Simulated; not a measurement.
Here is a crystal structure:

```
Ta
1.0
     3.27087    0.00000    0.00000
     0.00000    3.27087    0.00000
     0.00000    0.00000    3.27087
Ta
2
Cartesian
  0.0000 0.0000 0.0000
  1.6354 1.6354 1.6354
```

Q: Before looking at a picture, describe the arrangement of atoms.

A: The element is tantalum. It belongs to space group Im-3m (No. 229) and has a body-centred cubic lattice. Among the common structure types it is body-centred cubic (W type). The cell holds two atoms. Around each Ta lie eight Ta in a cubic arrangement at 2.83 Å. Not all metal-metal contacts are counted. The bonds build a three-dimensional framework.

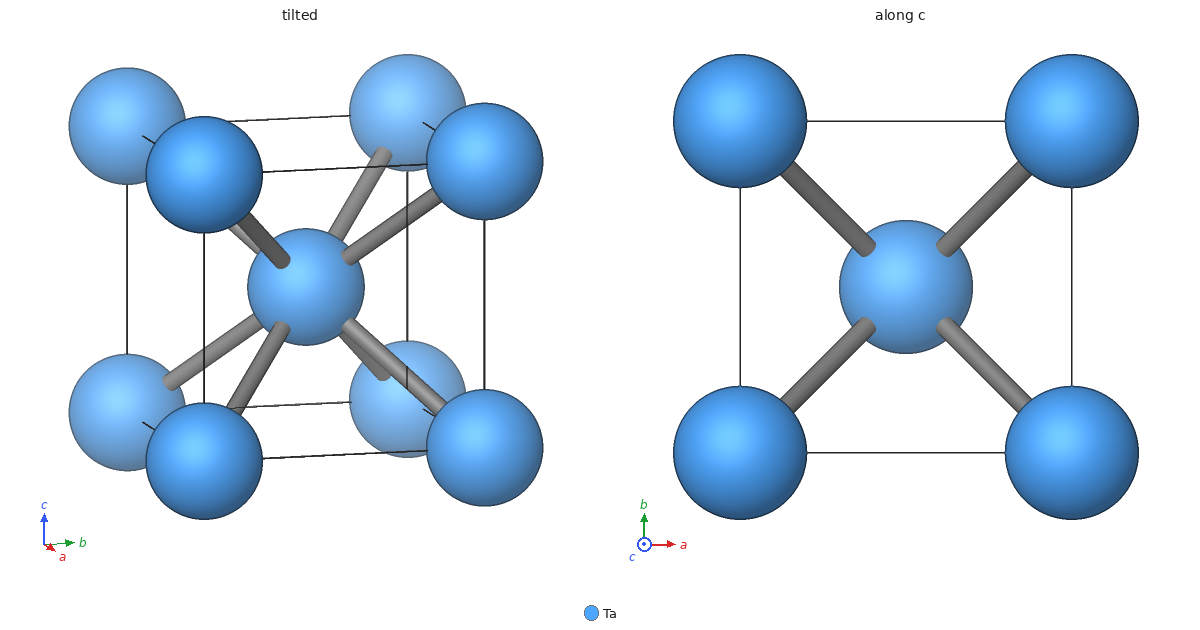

Shown here is a ball-and-stick view of the crystal, taken slightly off an axis and along the c axis. The frame is the conventional unit cell; atoms at its boundary are shown with their periodic copies.

The model was built from the standard structure of this element. The cell was then strained or its atoms displaced on purpose. It went into a calculation with the program.

Timing: the PBEsol single point behind this took 1.1 s on 4 threads (processor not recorded). The program was a development build.
